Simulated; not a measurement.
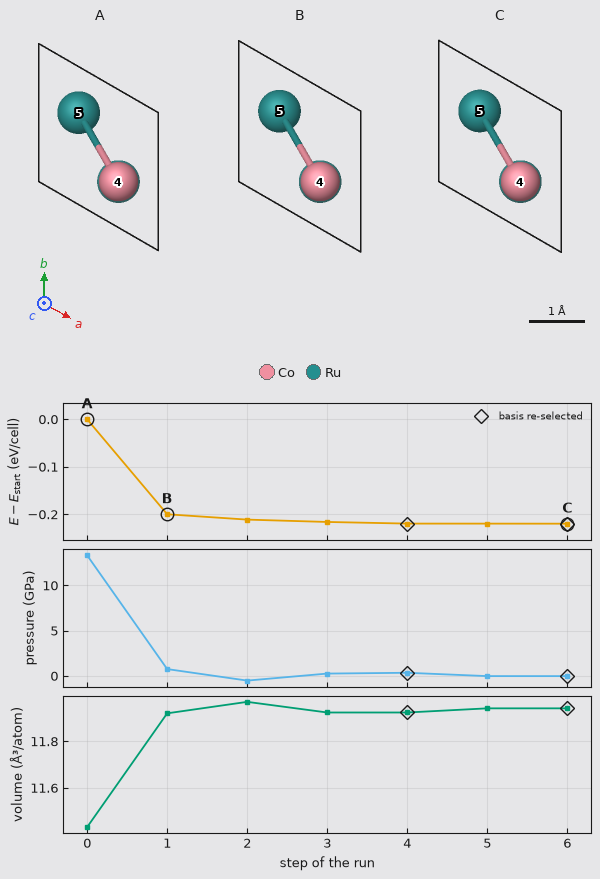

Frames of a relaxation of a crystal of Co$_{2}$Ru (a generated structure, set up in P6_3/mmc) (coarse preliminary run), marked on the history of the run. A ball-and-stick model of the cell of the calculation, seen along the c axis.

Theory: DFT PBE, scalar-relativistic, plane waves, PAW.

The input:
```yaml
crystal:
  lattice:
    - [2.54314685, 0.0, 0.0]
    - [-1.27157342, 2.20242978, 0.0]
    - [0.0, 0.0, 12.24608685]
  atoms:
    - { symbol: Co, position: [0.33333333, 0.66666667, 0.08333333], spin: 3.0 }
    - { symbol: Co, position: [0.33333333, 0.66666667, 0.41666667], spin: 3.0 }
    - { symbol: Co, position: [0.66666667, 0.33333333, 0.58333333], spin: 3.0 }
    - { symbol: Co, position: [0.66666667, 0.33333333, 0.91666667], spin: 3.0 }
    - { symbol: Ru, position: [0.33333333, 0.66666667, 0.75] }
    - { symbol: Ru, position: [0.66666667, 0.33333333, 0.25] }
basis:
  ecutwfc: 420
kpoints:
  mp_grid: { grid: [6, 6, 2] }
hamiltonian:
  xc: pbe
scf:
  occupations: { method: gaussian, width: 0.1 }
  lower_state_search: "off"
output:
  forces: true
  stress: true
  eigenvalues: true
  populations: true
magnetization:
  spin_polarized: true
relax:
  adjacent_minimum: "off"
  f_tol: 0.04
  max_steps: 70
  cell: { stress_tol: 0.4 }
```

Run as
```bash
dft run input.yaml --threads 1 --pin off --max-ram 2560MiB --backend cpu --events-out ev --progress --plain --runs-dir out
```

### Describe the path.

The largest moves relative to the cell, 0.043 Å, are those of Co1, Co2, Co3 and Co4. Co2 goes along +c. Ru stays in place. The volume changes by +4.5 %, with a = b 2.543 → 2.604 Å (+2.4 %), c 12.246 → 12.198 Å (−0.4 %). Near-neighbour distances that change, for instance: Ru5–Ru5 2.543 → 2.604 Å, Co1–Co1 2.543 → 2.604 Å, Co1–Co4 2.514 → 2.459 Å, Co1–Ru6 2.514 → 2.564 Å. The space group stays P6_3/mmc (No. 194). The energy falls by 0.219 eV per cell of the calculation in 4 accepted moves (6 points after the start). Largest force component: 0.7 eV/Å at the start, 0.00013 eV/Å at the end. The pressure goes from 13.33 to −0.02 GPa. The SCF was repeated twice at an unchanged geometry on a basis and grid sized afresh for the cell, which shifted the energy by 3.4 meV per cell of the calculation at most. From step 0 to 1: Co atoms move most (0.02 Å), volume +4.3 %, energy −0.200 eV per cell of the calculation. From step 1 to 6: Co atoms move most (0.02 Å), volume +0.2 %, energy −19.8 meV per cell of the calculation.

```csv
step,"E − E(0), meV/atom","largest force component, eV/Å","pressure, GPa","volume, Å³/atom",note
0,0.00,0.6978,13.33,11.432,
1,-33.28,0.2979,0.76,11.921,
2,-35.16,0.1626,-0.51,11.970,
3,-35.98,0.0039,0.27,11.924,
4,-36.55,0.0038,0.35,11.924,"same geometry, new basis"
5,-36.56,0.0001,-0.01,11.942,
6,-36.58,0.0001,-0.02,11.942,"same geometry, new basis"
```

Limits of the set-up: the k-point mesh is coarse for a cell with partly filled bands.

Cost: the PBE cell relaxation behind this (6 atoms in its input) needed 63 s on one thread of Arm Neoverse V1, with a peak memory of 0.43 GiB. The host was shared with other jobs. The program was a development build.
